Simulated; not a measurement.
# AlN2O2: one candidate of a structure search

Aim: relax a trial structure of AlN2O2 and see where it ends.

Program: an electronic-structure code. Level of theory: DFT PBE, scalar-relativistic, plane waves, PAW. These are calculated values, not measurements.

## (1) The starting structure

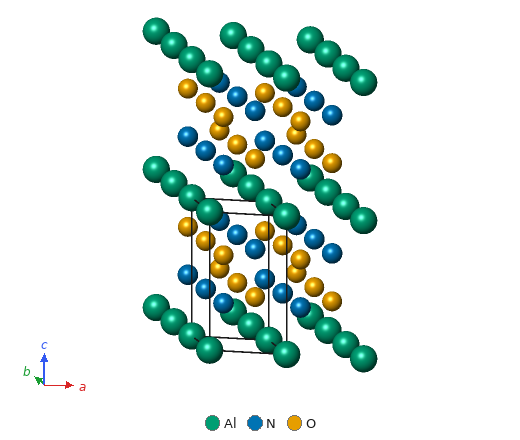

The starting structure, seen slightly off an axis (aluminium teal, nitrogen blue, oxygen amber). 2×3×2 cells are drawn. Atoms on the faces are drawn again on the opposite ones.

Structure file:

```cif
data_structure
_symmetry_space_group_name_H-M 'P 1'
_symmetry_Int_Tables_number 1
_cell_length_a 3.1688
_cell_length_b 3.1688
_cell_length_c 5.5223
_cell_angle_alpha 90.000
_cell_angle_beta 90.000
_cell_angle_gamma 120.000
_cell_volume 48.02
loop_
_atom_site_label
_atom_site_type_symbol
_atom_site_fract_x
_atom_site_fract_y
_atom_site_fract_z
_atom_site_occupancy
Al1 Al 0.00000 0.00000 0.00000 1
N1 N 0.33333 0.66667 0.28180 1
N2 N 0.66667 0.33333 0.71820 1
O1 O 0.33333 0.66667 0.62900 1
O2 O 0.66667 0.33333 0.37100 1
```

The cell is invented: species swapped into a database cell of Tm2SO2 (P-3m1, No. 164), with N on the Tm sites and Al on the S sites. Lengths come from tabulated atomic sizes and are only a guess.

## (2) The guess as it stands, on a coarse mesh

input.yaml reads:

```yaml
crystal:
  lattice:
    - [3.16876658, 0.0, 0.0]
    - [-1.58438329, 2.74423236, 0.0]
    - [0.0, 0.0, 5.52227188]
  atoms:
    - { symbol: Al, position: [0.0, 0.0, 0.0] }
    - { symbol: "N", position: [0.33333333, 0.66666667, 0.2818] }
    - { symbol: "N", position: [0.66666667, 0.33333333, 0.7182] }
    - { symbol: O, position: [0.33333333, 0.66666667, 0.62900001] }
    - { symbol: O, position: [0.66666667, 0.33333333, 0.37099999] }
basis:
  ecutwfc: 420
kpoints:
  mp_grid: { grid: [6, 6, 4] }
hamiltonian:
  xc: pbe
scf:
  occupations: { method: gaussian, width: 0.1 }
  lower_state_search: "off"
output:
  forces: true
  stress: true
  eigenvalues: true
```

Command:

```bash
$ dft run input.yaml --threads 1 --pin off --max-ram 2560MiB --backend cpu --events-out ev --progress --plain --runs-dir out
```

What it wrote, cut to the lines that bear on the results:

```text
[...]
SCF converged after 7 iterations
Free energy (F): -2425.615022 eV
[...]
E sigma→0 (E₀):  -2425.607600 eV
Entropy (-TS):   -0.014844 eV (-2.969 meV/atom)
Fermi energy:    7.936842 eV
[...]
--- Forces (eV/Å), atoms counted from 1 ---
  atom   1  Al     0.00000000    -0.00000000     0.00000000
  atom   2  N     -0.00000000     0.00000000    -1.55509370
  atom   3  N     -0.00000000    -0.00000000     1.55509370
  atom   4  O      0.00000000     0.00000000     2.26793427
  atom   5  O      0.00000000    -0.00000000    -2.26793427
[...]
--- Stress (GPa, compression-positive) ---
       11.462311      -0.000000      -0.000000
        0.000000      11.462311      -0.000000
        0.000000      -0.000000       2.457269
  P = ⅓ Tr σ = 8.4606 GPa (84.606 kbar)
--- Band table (eV; the first three rows and the last of 24) ---
  k-point 0: bands = ["-14.0717", "-11.4133", "-5.2183", "-4.8410", "0.4788", "1.9675", "1.9675", "3.6158", "3.6158", "4.6204", "5.6358", "6.9119", "7.2458", "7.2458", "8.1251", "8.1251", "10.6337", "14.8363"]
[...]
```

Wall time 0.81 s (1 thread of Intel Xeon 6975P-C (Granite Rapids), shared host); peak memory 0.36 GiB.

The probe gives pressure 8.5 GPa, largest force 2.27 eV/Å, gap on this mesh none (metal). A cheap, loose relaxation comes first.

## (3) Spin check on a coarse mesh

input.yaml reads:

```yaml
crystal:
  lattice:
    - [3.16876658, 0.0, 0.0]
    - [-1.58438329, 2.74423236, 0.0]
    - [0.0, 0.0, 5.52227188]
  atoms:
    - { symbol: Al, position: [0.0, 0.0, 0.0] }
    - { symbol: "N", position: [0.33333333, 0.66666667, 0.2818], spin: 1.0 }
    - { symbol: "N", position: [0.66666667, 0.33333333, 0.7182], spin: 1.0 }
    - { symbol: O, position: [0.33333333, 0.66666667, 0.62900001], spin: 1.0 }
    - { symbol: O, position: [0.66666667, 0.33333333, 0.37099999], spin: 1.0 }
basis:
  ecutwfc: 420
kpoints:
  mp_grid: { grid: [6, 6, 4] }
hamiltonian:
  xc: pbe
scf:
  occupations: { method: gaussian, width: 0.1 }
  lower_state_search: "off"
output:
  forces: true
  stress: true
  eigenvalues: true
  populations: true
magnetization:
  spin_polarized: true
```

Command:

```bash
$ dft run input.yaml --threads 1 --pin off --max-ram 2560MiB --backend cpu --events-out ev --progress --plain --runs-dir out
```

What it wrote, cut to the lines that bear on the results:

```text
[...]
SCF converged after 20 iterations
Magnetization: 0.0000 μB (12.5000 up, 12.5000 down)
Absolute magnetization: 0.0000 μB (∫|ρ↑−ρ↓|, with the PAW one-centre terms)
Spin contamination: 0.0000 ħ² per cell (⟨S²⟩ above its minimum at these occupations)
[...]
  k-point 0 ↑: bands = ["-14.0717", "-11.4132", "-5.2183", "-4.8410", "0.4788", "1.9675", "1.9675", "3.6158", "3.6158", "4.6204", "5.6358", "6.9119", "7.2458", "7.2458", "8.1251", "8.1251", "10.6337", "14.8363", "16.7559", "17.5273"]
[...]
--- Löwdin populations: 5 sites ---
  site symbol       q [e]    m [muB]
     0     Al      2.2803    -0.0000
     1      N      5.1613     0.0000
     2      N      5.1613     0.0000
     3      O      6.1368     0.0000
     4      O      6.1368     0.0000
  spilling = 0.004941 (of n_electrons = 25.000000)
```

Wall time 3.6 s (1 thread of Intel Xeon 6975P-C (Granite Rapids), shared host); peak memory 0.37 GiB.

Per atom:

```tsv
atom	Löwdin electrons
Al1	2.28
N2	5.16
N3	5.16
O4	6.14
O5	6.14
```

The same cell is solved with trial moments on N and O. The largest site moment that stays is 0.00 μB and the cell's total 0.00 μB. The workflow keeps spin only above 0.25 μB on a site, so the next run goes without spin.

(Part 1 of 4 ends here.)
